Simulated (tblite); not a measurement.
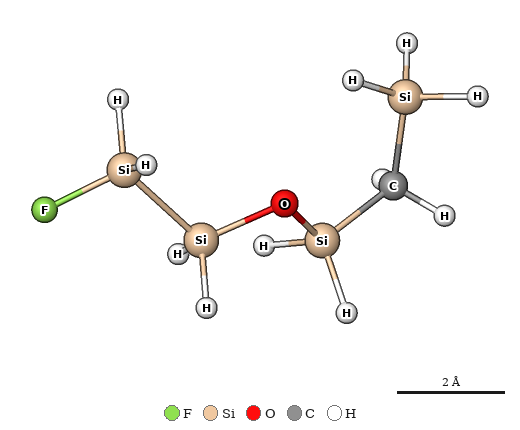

This is the input geometry for a relaxation of CH₁₁FOSi₄. Style: ball-and-stick. Shown at a tilt.

Computed with tblite 0.8.0, GFN2-xTB geometry optimisation, gas phase.

```xyz
18

F    -4.5960    1.5239   -0.5803
Si   -3.0414    1.7572   -0.0001
Si   -1.9866   -0.2048   -0.1472
O    -0.3301   -0.1023    0.2884
Si    0.4503   -1.3713   -0.5449
C     2.2518   -1.0852   -0.8264
Si    2.8640    0.5840   -0.3024
H    -3.1214    2.1558    1.4368
H    -2.4130    2.8072   -0.7917
H    -2.6620   -1.1474    0.7760
H    -2.0010   -0.7324   -1.5350
H    -0.1917   -1.4293   -1.8850
H     0.1862   -2.6394    0.1530
H     2.8116   -1.8566   -0.2342
H     2.4803   -1.2474   -1.8977
H     3.8266    0.3622    0.8097
H     3.6500    1.1517   -1.4133
H     1.8135    1.4804    0.1530
```

> What does the optimiser find from here?

Over 157 geometry steps the energy falls by 117.6 kJ/mol. The atom that moves furthest after the best rigid fit is H12 (1.70 Å). By element the largest moves are H 1.70 Å, F 1.33 Å, O 1.22 Å, Si 0.88 Å, C 0.49 Å. Near-neighbour distances that change, for instance: Si3–Si5 2.731 → 3.208 Å, Si3–O4 1.716 → 1.622 Å, O4–Si5 1.707 → 1.619 Å, Si2–Si3 2.232 → 2.293 Å. Among the angles between lasting bonds that change: Si3–O4–Si5 105.8° → 163.7°, Si3–Si2–H8 108.9° → 118.7°, Si2–Si3–H10 107.6° → 116.1°. Among other motions, groups turn about Si5–C6 by about 65°, C6–Si7 by about 55°, Si3–O4 by about 35°.

History of the run:

| step | E − E(0), kJ/mol |
| --- | --- |
| 0 | 0.00 |
| 1 | -20.74 |
| 2 | -33.34 |
| 3 | -40.10 |
| 4 | -51.40 |
| 5 | -55.67 |
| 6 | -63.63 |
| 7 | -68.84 |
| 8 | -72.40 |
| 9 | -74.31 |
| 10 | -75.62 |
| 18 | -86.65 |
| 25 | -91.47 |
| 33 | -94.93 |
| 41 | -97.68 |
| 49 | -100.42 |
| 56 | -102.82 |
| 64 | -106.52 |
| 72 | -108.60 |
| 80 | -109.89 |
| 87 | -110.43 |
| 95 | -111.44 |
| 103 | -113.02 |
| 111 | -114.44 |
| 118 | -115.83 |
| 126 | -116.92 |
| 134 | -117.29 |
| 142 | -117.41 |
| 149 | -117.51 |
| 157 | -117.57 |

Final geometry:

```xyz
18

F    -3.6955    2.2883    0.0328
Si   -2.1611    1.7701   -0.0391
Si   -2.2796   -0.4910   -0.4029
O    -0.7346   -0.9810   -0.4520
Si    0.6089   -1.8829   -0.5066
C     2.0120   -0.7485   -1.0840
Si    2.2701    0.8195   -0.0447
H    -1.6171    2.2495    1.2337
H    -1.6062    2.6169   -1.0987
H    -2.9400   -1.2825    0.6466
H    -2.8829   -0.9024   -1.6804
H     0.3677   -2.9785   -1.4491
H     0.8222   -2.3891    0.8494
H     2.9357   -1.3267   -1.0929
H     1.8308   -0.4546   -2.1188
H     2.6071    0.4573    1.3356
H     3.3874    1.5850   -0.6143
H     1.0661    1.6568   -0.0559
```

After the run, drawn alike:

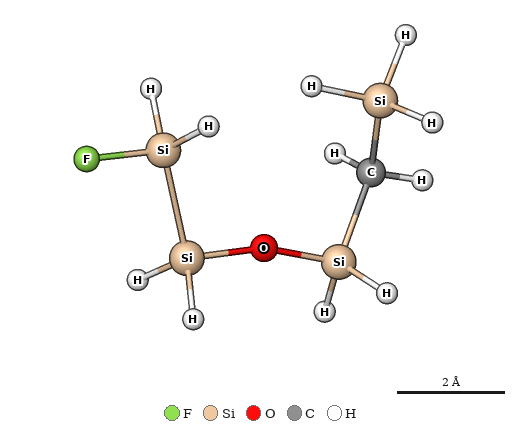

The GFN2-xTB geometry optimisation behind this (18 atoms in its input) took 2.8 s on one thread of Arm Neoverse N1, with a peak memory of 0.18 GiB. The host was shared, so the time is rough.
